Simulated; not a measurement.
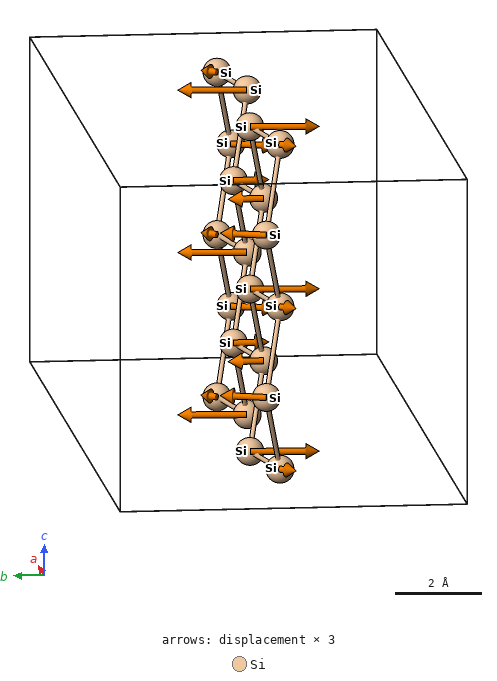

This is a relaxation of a wire of composition Si. The starting structure is drawn; orange arrows show the displacements (the part carried along by the change of the cell is left out), magnified 3 times.

Style: ball-and-stick. Shown: the 2 repeat of the cell, with the vacuum cut short, from a free direction.

Case: zigzag ribbon, 4 formula units a period.

Method: DFT PBE, scalar-relativistic, plane waves, PAW.

Input
```yaml
crystal:
  lattice:
    - [20.2, 0.0, 0.0]
    - [0.0, 9.8, 0.0]
    - [0.0, 0.0, 3.8688112877]
  atoms:
    - { symbol: Si, position: [0.27884562, 0.4769415544, 0.0] }
    - { symbol: Si, position: [0.444711405, 0.4769415544, 0.5] }
    - { symbol: Si, position: [0.61057719, 0.4769415544, 0.0] }
    - { symbol: Si, position: [0.776442975, 0.4769415544, 0.5] }
    - { symbol: Si, position: [0.223557025, 0.5230584456, 0.5] }
    - { symbol: Si, position: [0.38942281, 0.5230584456, 0.0] }
    - { symbol: Si, position: [0.555288595, 0.5230584456, 0.5] }
    - { symbol: Si, position: [0.72115438, 0.5230584456, 0.0] }
basis:
  ecutwfc: 420
kpoints:
  mp_grid: { grid: [1, 1, 23] }
hamiltonian:
  xc: pbe
scf:
  occupations: { method: gaussian, width: 0.05 }
output:
  forces: true
  stress: true
  eigenvalues: true
  populations: true
  write_density: true
  write_potential: true
  elf: true
  volumetric_format: npy
relax:
  adjacent_minimum: "off"
  f_tol: 0.02
  max_steps: 45
  cell: { fix: [a, b, alpha, beta, gamma], stress_tol: 0.03 }
```

Launched with:
```bash
dft run input.yaml --threads 4 --pin off --max-ram 11264MiB --backend cpu --events-out ev --progress --plain --runs-dir out
```

**What did the optimiser do to the structure, and how much energy did it gain?**

The largest moves relative to the centre of the atoms, 0.55 Å, are those of Si3 and Si6. Along the periodic axis the drawn cell goes c 7.738 → 7.667 Å (−0.9 %). Near-neighbour distances that change, for instance: Si1–Si5 2.279 → 2.310 Å, Si2–Si7 2.279 → 2.256 Å, Si2–Si6 2.279 → 2.272 Å. Bond angles that change, for instance: Si7–Si3–Si8 116.2° → 120.8°, Si8–Si4–Si8 116.2° → 112.1°, Si2–Si7–Si3 116.2° → 120.0°. Over 10 accepted moves (13 points after the start) the energy falls by 0.127 eV per cell of the calculation. The largest force component goes from 0.39 to 0.0095 eV/Å. The line search rejected the trial steps at points 5, 8 of the run, counted from 0. The SCF was repeated once at an unchanged geometry on a basis and grid sized afresh for the cell, which shifted the energy by 0.2 meV per cell of the calculation at most.

Timing: the PBE cell relaxation behind this (8 atoms in its input) took 3.7 min (wall time) on 4 threads of Intel Xeon at 2.5 GHz (Skylake/Cascade Lake), with a peak memory of 1.2 GiB. The host was shared with other jobs. The program was a development build.
